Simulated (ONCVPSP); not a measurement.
# An ONCV potential for iodine, from input to tests

Do these settings give a usable potential? It is generated, then checked for transferability, scattering, ghosts and hardness.

The numbers are computed with ONCVPSP 4.0.1 (BLYP, scalar-relativistic, spin-unpolarised reference atom).

**1. Settings**

The settings as typed:

```
element                 : iodine (I, Z = 53)
type                    : optimised norm-conserving Vanderbilt (ONCV)
frozen core             : [Kr]
valence charge          : 17
reference configuration : 4d10 5s2 5p5
partial waves           : 5s: rc 1.80 bohr, ncon 4, nbas 7, qcut 3.4 1/bohr, 1 projector; 5p: rc 1.50 bohr, ncon 4, nbas 9, qcut 4.6 1/bohr, 2 projectors, debl 2.2 Ha; 4d: rc 1.10 bohr, ncon 4, nbas 9, qcut 13.8 1/bohr, 2 projectors, debl 0.9 Ha
local potential         : polynomial inside 0.75 bohr (lpopt 5, dvloc0 1 Ha)
core correction         : Teter function, fcfact 2.25, rcfact 1.25
```

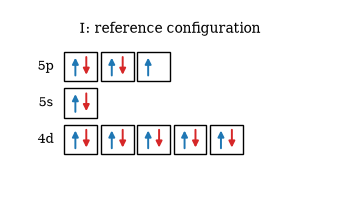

The outer shells as boxes. The arrows follow Hund's rule for the drawing; the calculation itself is spin-unpolarised.

**2. Generating the potential**

Contents of I.dat:

```
# ATOM AND REFERENCE CONFIGURATION
# atsym  z   nc   nv     iexc    psfile
  I 53.00    8    3  -106131      upf
#
#   n    l    f
    1    0    2.00
    2    0    2.00
    2    1    6.00
    3    0    2.00
    3    1    6.00
    3    2   10.00
    4    0    2.00
    4    1    6.00
    4    2   10.00
    5    0    2.00
    5    1    5.00
#
# PSEUDOPOTENTIAL AND OPTIMIZATION
# lmax
    2
#
#   l,   rc,      ep,       ncon, nbas, qcut
    0    1.80    0.00    4    7    3.40
    1    1.50    0.00    4    9    4.60
    2    1.10    0.00    4    9   13.80
#
# LOCAL POTENTIAL
# lloc, lpopt,  rc(5),   dvloc0
    4    5    0.75    1.00
#
# VANDERBILT-KLEINMAN-BYLANDER PROJECTORs
# l, nproj, debl
    0    1    2.10
    1    2    2.20
    2    2    0.90
#
# MODEL CORE CHARGE
# icmod, fcfact, rcfact
    3    2.25    1.25
#
# LOG DERIVATIVE ANALYSIS
# epsh1, epsh2, depsh
   -3.00    5.00    0.02
#
# OUTPUT GRID
# rlmax, drl
    6.00    0.01
#
# TEST CONFIGURATIONS
# ncnf
    4
# nvcnf
#   n    l    f
    3
    4    2   10.00
    5    0    2.00
    5    1    4.00
#
    3
    4    2   10.00
    5    0    2.00
    5    1    3.00
#
    3
    4    2   10.00
    5    0    2.00
    5    1    2.00
#
    3
    4    2   10.00
    5    0    1.00
    5    1    6.00
#
```

On the command line:

```console
oncvpsp.x < I.dat > I.out
```

What the program wrote to I.out (without the consistency checks and plot data):

```text
ONCVPSP  (Optimized Norm-Conservinng Vanderbilt PSeudopotential)
scalar-relativistic version 4.0.1

#   n    l    f        energy (Ha)
    1    0    2.00    -1.2123525E+03
    2    0    2.00    -1.8730769E+02
    2    1    6.00    -1.6812516E+02
    3    0    2.00    -3.7789730E+01
    3    1    6.00    -3.1575166E+01
    3    2   10.00    -2.2265305E+01
    4    0    2.00    -6.6253545E+00
    4    1    6.00    -4.6774784E+00
    4    2   10.00    -1.8395637E+00
    5    0    2.00    -6.3509837E-01
    5    1    5.00    -2.5408957E-01

Reference configufation results
  iterations    22
  all-electron total energy (Ha)   -7.11706456D+03

Begin loop to  construct optimized pseudo wave functions
and semi-local pseudopoentials for all angular momenta

Calculating optimized projector #   1

 for l=   0

    Fraction of norm inside rc  0.446487
    Optimizing pswf for qcut=   3.39 a_B^-1,  ecut=   5.74 Ha
    Residual kinetic energy error=  1.26D-02 Ha

    Energy error per electron        Cutoff
         Ha          eV             Ha
         0.01000     0.27211        6.06
         0.00100     0.02721       26.64
         0.00010     0.00272       35.49
         0.00001     0.00027       40.95

   Wellstate for l =  1  n =  6
     eigenvalue =   1.9459
     asymptotic potential =   2.4459
     half-point radius =  2.7508

Calculating optimized projector #   1

 for l=   1

    Fraction of norm inside rc  0.115270
    Optimizing pswf for qcut=   4.61 a_B^-1,  ecut=  10.63 Ha
    Residual kinetic energy error=  7.16D-03 Ha

    Energy error per electron        Cutoff
         Ha          eV             Ha
         0.01000     0.27211        5.33
         0.00100     0.02721      104.36
         0.00010     0.00272      125.04
         0.00001     0.00027      186.16

Calculating optimized projector #   2

 for l=   1

    Fraction of norm inside rc  0.148867
    Optimizing pswf for qcut=   4.61 a_B^-1,  ecut=  10.63 Ha
    Residual kinetic energy error=  4.59D-02 Ha

    Energy error per electron        Cutoff
         Ha          eV             Ha
         0.01000     0.27211       17.72
         0.00100     0.02721      132.97
         0.00010     0.00272      158.67
         0.00001     0.00027      222.13

WARNING wellstate: negative energy specified for n= 5 l=  2
WARNING scattering state with energy  0.25000000
WARNING will be used for the first projector

   Wellstate for l =  2  n =  5
     eigenvalue =   0.2500
     asymptotic potential =   0.7500
     half-point radius =  5.3732

Calculating optimized projector #   1

 for l=   2

    Fraction of norm inside rc  0.733309
    Optimizing pswf for qcut=  13.80 a_B^-1,  ecut=  95.20 Ha
    Residual kinetic energy error=  7.21D-08 Ha

    Energy error per electron        Cutoff
         Ha          eV             Ha
         0.01000     0.27211       46.76
         0.00100     0.02721       59.26
         0.00010     0.00272       70.27
         0.00001     0.00027       79.30

Calculating optimized projector #   2

 for l=   2

    Fraction of norm inside rc  0.029285
    Optimizing pswf for qcut=  13.80 a_B^-1,  ecut=  95.20 Ha
    Residual kinetic energy error=  1.20D-08 Ha

    Energy error per electron        Cutoff
         Ha          eV             Ha
         0.01000     0.27211       32.41
         0.00100     0.02721       46.62
         0.00010     0.00272       59.64
         0.00001     0.00027       71.13

Construct Vanderbilt / Kleinmman-Bylander projectors

B matrix Hermiticity error, ll=   1
   1   2    1.7651E-04

  Orthonormal projector coefficients  4.4278E+01  6.7631E+00

B matrix Hermiticity error, ll=   2
   1   2    2.5340E-04

  Orthonormal projector coefficients  8.4213E+00  1.1217E+00

Model core correction analysis
  based on d2Exc/dn_idn_j

d2excae - all-electron derivatives

   -2.534065D-02   -6.362215D-03   -3.341246D-03
   -6.362064D-03   -2.175081D-02   -1.786606D-02
   -3.341173D-03   -1.786596D-02   -1.837156D-02

d2excps - pseudofunction derivatives with no core correction

   -4.055120D-02   -7.923127D-03   -4.033197D-03
   -7.922981D-03   -2.299657D-02   -1.855152D-02
   -4.033144D-03   -1.855149D-02   -1.875589D-02

rms 2nd derivative error    5.162158E-03

rmatch, rhocmatch    0.7810   22.1248

Teter function model core charge with specified parameters

d2excps - pseudofunction derivatives with core correction

   -3.495990D-02   -7.707289D-03   -3.921501D-03
   -7.707130D-03   -2.290664D-02   -1.851002D-02
   -3.921436D-03   -1.850999D-02   -1.873651D-02

rms 2nd derivative error    3.318640E-03

Pseudoatom total energy -110.144494

Diagnostic tests using Vanderbilt-Kleinman-Bylander pseudopotentials
  1 or more projectors used as specified by nproj input data

   l    rcore       rmatch      e in        delta e   norm test  slope test

   0   1.8046332   1.8594258  -0.6350984  -0.0000046   0.9999910   1.0000142

   1   1.5081673   1.5539585  -0.2540896   0.0000087   1.0000644   1.0000528
run_diag: lschvkbbe ERROR   2   2   1  60  1.94591043E+00  1.70131939E+00
   1   1.5081673   1.5539585   1.9459104  -0.2445910   0.0565613   0.0757240

   2   1.1049803   1.1385299  -1.8395637  -0.0000069   1.0002333   1.0002841
   2   1.1049803   1.1385299   0.2500000   0.0000452   1.0004976   1.0004976

 Testing for bound ghosts
   n   l    E NL Schr. Eq   E Basis Diag.   E Cutoff

       0                      -21.623852     38.48  WARNING - GHOST(-)
   1   0       -0.635103       -0.633739     38.48

       1                       -3.593755    172.16  WARNING - GHOST(-)
   2   1       -0.254081       -0.216210    172.16

   3   2       -1.839571       -1.838953    363.31

 Testing for highly-localized positive-energy ghosts
       l    <radius>/rc     E Basis Diag.   E Cutoff

       1        0.547953       23.796837    172.16  WARNING - GHOST(+)

Test configuration 0

   n   l     f        eae           eps        diff
   1   0  2.0000-1212.35250722
   2   0  2.0000 -187.30768645
   2   1  6.0000 -168.12516279
   3   0  2.0000  -37.78972985
   3   1  6.0000  -31.57516589
   3   2 10.0000  -22.26530457
   4   0  2.0000   -6.62535448
   4   1  6.0000   -4.67747835
   4   2 10.0000   -1.83956368   -1.83957053   -6.86D-06
   5   0  2.0000   -0.63509837   -0.63510292   -4.55D-06
   5   1  5.0000   -0.25408957   -0.25408086    8.71D-06

    Total energies and differences
      AE_ref= -7.11706456D+03  AE_tst= -7.11706456D+03  dif=  0.00D+00
      PS_ref= -1.10144494D+02  PS_tst= -1.10144494D+02  dif= -8.53D-14
      PSP excitation error=  8.53D-14

Test configuration 1

psatom: WARNING lschvkbb convergence error n,l,iter=   1   0   7
ea(ii),et,emin,emax -6.549656E-01 -6.621693E-01 -6.621693E-01 -6.621693E-01
run_config: WARNING for fully non-local PS atom, stg. 1
 WARNING no output for configuration 2

Test configuration 2

psatom: WARNING lschvkbb convergence error n,l,iter=   1   0   5
ea(ii),et,emin,emax -6.523446E-01 -6.653234E-01 -6.653234E-01 -6.653234E-01
run_config: WARNING for fully non-local PS atom, stg. 1
 WARNING no output for configuration 3

Test configuration 3

psatom: WARNING lschvkbb convergence error n,l,iter=   1   0   3
ea(ii),et,emin,emax -6.351029E-01 -6.469835E-01 -6.469835E-01 -6.469835E-01
run_config: WARNING for fully non-local PS atom, stg. 1
 WARNING no output for configuration 4

Test configuration 4

psatom: WARNING lschvkbb convergence error n,l,iter=   1   0   9
ea(ii),et,emin,emax -6.376568E-01 -6.398504E-01 -6.398504E-01 -6.398504E-01
run_config: WARNING for fully non-local PS atom, stg. 1
 WARNING no output for configuration 5
```

Run time: 3.5 s. Hardware: 1 thread, shared host.

The projector energies used in the d channel were -1.840, 0.250 Ha; the program set a typed value aside.

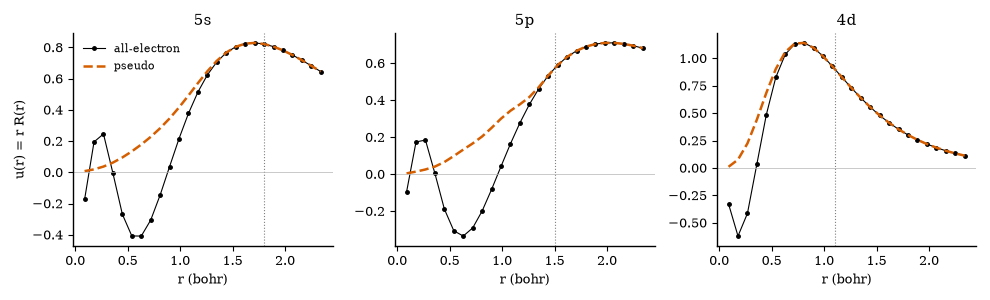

All-electron and pseudo partial waves (5s, 5p, 4d), with the matching radii dotted. The curves join 26 sampled radii, too few to resolve the innermost nodes.

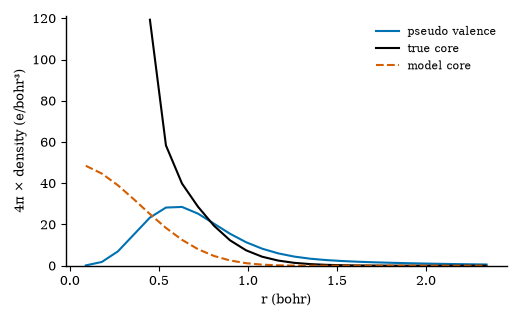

Valence density, true core and model core. The true core is left out near the nucleus, where the program caps it.

**3. The configuration tests of the same run**

4 tests gave no usable energy difference (4d10 5s2 5p4; 4d10 5s2 5p3; 4d10 5s2 5p2; 4d10 5s1 5p6).

**4. Scattering by logarithmic derivatives**

Taken from the files of the generation run. The phase is arctan(r·R′/R) of the radial function R, unwrapped, with energies in Ha. A pole is an energy at which the radial function vanishes at the test radius. The pseudo phase is shifted by a multiple of π to meet the all-electron one at the reference energy. Levels narrower than the energy grid can be missing from the poles. The last column is the largest difference on the grid between −0.5 and +0.5 Ha.

| channel | radius (bohr) | reference (Ha) | poles AE | poles PS | window around the reference with phases within 0.05 rad (Ha) | largest difference near zero (rad) |
| --- | --- | --- | --- | --- | --- | --- |
| s | 1.83 | -0.64 | 1.74 | 2.01 | -1.1 to 3.7 | 0.019 |
| p | 1.53 | -0.25 | none | none | above -2.8 | 0.001 |
| d | 1.12 | -1.84 | 0.74 | 0.74 | the whole range | 0.000 |

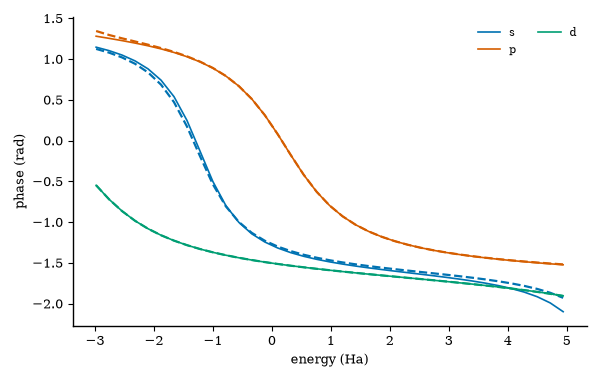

Phases by channel: all-electron solid, pseudo dashed.

**5. Convergence and ghost test**

From the same output: the cutoffs (Ha) at which the residual kinetic energy of the hardest occupied pseudo-wave falls to 1 and 0.1 mHa per electron are 104 Ha and 125 Ha.

The program's own ghost test: GHOST(-) flagged for s at -588.4 eV, p at -97.8 eV; GHOST(+) flagged for p at 647.5 eV.

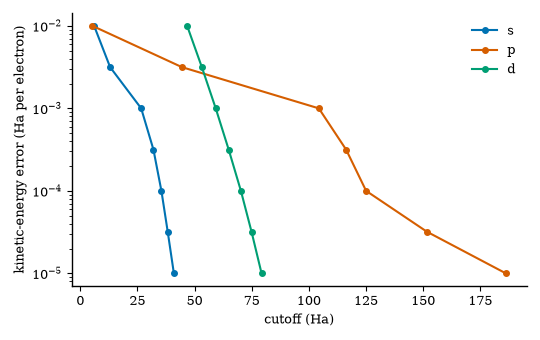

Convergence profile of the first projector's wave in each channel.

**6. What came out**

| quantity | value |
| --- | --- |
| cutoffs for 1 and 0.1 mHa per electron, occupied waves | 104 Ha and 125 Ha |
| bound ghosts | s at -588.41 eV, p at -97.79 eV |
| GHOST(+) flags | p at 648 eV |
| configuration tests | no usable energy difference |
| largest phase difference near zero energy, channels read | 0.019 rad |
| rms error of d²Exc/dn², without and with the model core | 5.16 and 3.32 mHa |
| projector energies reset by the program | d: -1.840, 0.250 Ha |

It has a bound ghost (s, p), a state that the atom doesn't have, and that rules the file out. Of the tests 4 gave no usable energy difference, which is a warning in itself. It counts as very hard, with 104 Ha needed at the looser tolerance. At the looser tolerance the 5p wave is the slowest; 4d needs 59 Ha. Near zero energy the phases of the channels with partial waves agree within 0.019 rad. The program also flags highly localised states, GHOST(+) (p). All of this concerns the isolated atom, not yet a solid.
